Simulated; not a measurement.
**CH5BOSi: density, localisation and related maps**

Input file:

```
crystal:
  periodic: [false, false, false]
  atoms:
    - {symbol: O, position_ang: [0.091994, 1.563061, -1.610778]}
    - {symbol: C, position_ang: [-0.108514, 0.726138, -0.590537]}
    - {symbol: B, position_ang: [0.751232, -0.447361, -0.310052]}
    - {symbol: Si, position_ang: [0.001104, -1.242141, 1.208284]}
    - {symbol: H, position_ang: [-0.573027, 2.259205, -1.622849]}
    - {symbol: H, position_ang: [-0.972953, 0.986518, 0.025290]}
    - {symbol: H, position_ang: [1.703569, -0.778113, -0.944680]}
    - {symbol: H, position_ang: [0.402520, -2.454431, 1.973480]}
    - {symbol: H, position_ang: [-1.207324, -0.659075, 1.854542]}
basis:
  gaussian: {orbitals: def2-TZVPP}
hamiltonian: {xc: pbe0, dispersion: d4}
output: {orbitals: {seedname: orbitals}}
```

Run with:

```sh
dft run in.yaml --threads 2 --pin off --events-out ev --progress --plain --max-ram 4352MiB
```

Geometry: PBE0-D4/def2-TZVP.

These are results of RKS PBE0-D4/def2-TZVPP, not measurements.

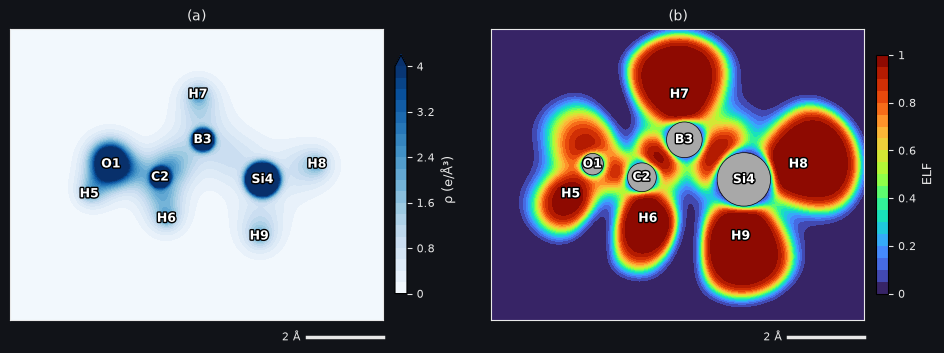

Figure 1. (a) total electron density; (b) electron localisation function on the molecular plane. Grey discs cover the atomic cores in the ELF map.

> What does the map show?

The plane passes through O, C, B, Si and H nuclei. C–O (1.33 Å): ρ is about 2.5 e/Å³ halfway; the ELF peaks at about 0.90 between the atoms: a polar covalent bond. C–B (1.48 Å): ρ at the midpoint is about 1.6 e/Å³; the ELF peaks at about 0.95 between the atoms, as expected for a covalent bond. Si–B (1.87 Å): the density is about 0.89 e/Å³ at the midpoint; the ELF peaks at about 0.95 between the atoms; a covalent bond. O–H (0.96 Å): ρ is about 3.9 e/Å³ halfway; the ELF climbs to about 1 towards the hydrogen, as it does in any bond to H (an ordinary covalent bond to hydrogen). C–H (1.09 Å): the density is about 2.1 e/Å³ at the midpoint; the ELF climbs to about 1 towards the hydrogen: a covalent bond by its length. The ELF also peaks beside O1, away from the bonds: lone-pair regions.

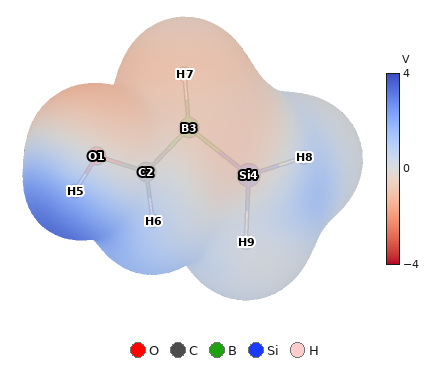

Figure 2. The molecular electrostatic potential painted on the density surface at 0.002 e/bohr³, seen at a tilt; the colour scale runs from red (negative) to blue (positive).

> Which sites attract a positive test charge, and which a negative one?

A positive charge is drawn to the negative regions and a negative charge to the positive ones. The most negative region (about −1.2 V) lies over O1, the most positive (about +3.1 V) over H5. O1 is a likely acceptor of a hydrogen bond.

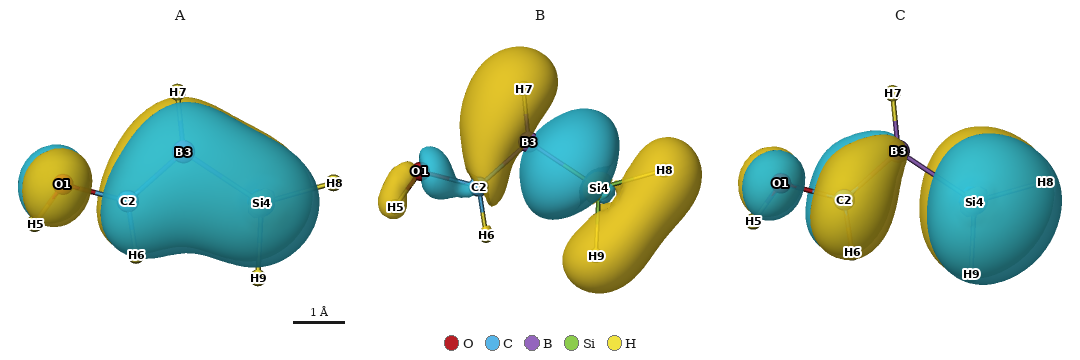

Figure 3. Three frontier orbitals at ±0.08 Å⁻³ᐟ² (yellow and cyan are the two phases), in no order.

> Which picture is the HOMO−1, the HOMO and the LUMO?

B is the HOMO−1 (−8.38 eV). It lies mainly on Si4 (about 35 %), B3 (about 30 %), H7 (about 10 %), C2 (about 5 %), H9 (about 5 %) and H8 (about 5 %); it is symmetric in the molecular plane (an in-plane orbital: σ, lone-pair or in-plane π type). A is the HOMO (−6.13 eV). By Hirshfeld shares it lies mainly on Si4 (about 30 %), B3 (about 30 %), C2 (about 20 %) and O1 (about 10 %); it changes sign across the molecular plane (π type); π-bonding across C2–B3 and B3–Si4; π-antibonding (a node) across O1–C2. C is the LUMO (−2.38 eV). Its weight (Hirshfeld) is mainly on Si4 (about 50 %), C2 (about 25 %), O1 (about 10 %) and B3 (about 10 %); it changes sign across the molecular plane (π type); π-bonding across C2–B3; π-antibonding (a node) across O1–C2.

> What is the HOMO–LUMO gap?

3.75 eV between the orbital energies.

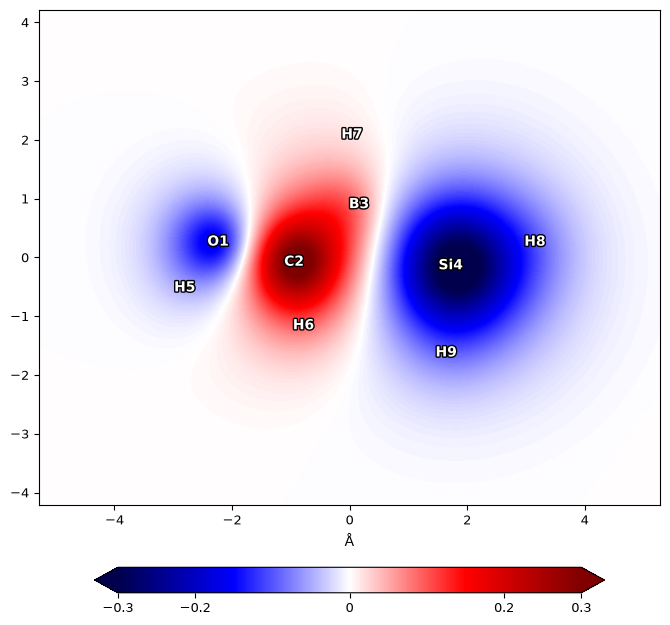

Figure 4. The LUMO on a plane 0.8 Å above the molecular plane (values in Å⁻³ᐟ²; the overall sign is arbitrary).

> What is the character of this orbital?

Its weight (Hirshfeld) is mainly on Si4 (about 50 %), C2 (about 25 %), O1 (about 10 %) and B3 (about 10 %); it changes sign across the molecular plane (π type); π-bonding across C2–B3; π-antibonding (a node) across O1–C2. Its energy is −2.38 eV.

Time and hardware: the PBE0-D4/def2-TZVPP single point behind this (9 atoms in its input) took 2.4 s on 2 threads of Arm Neoverse V2. The host was shared, and the program was a development build.
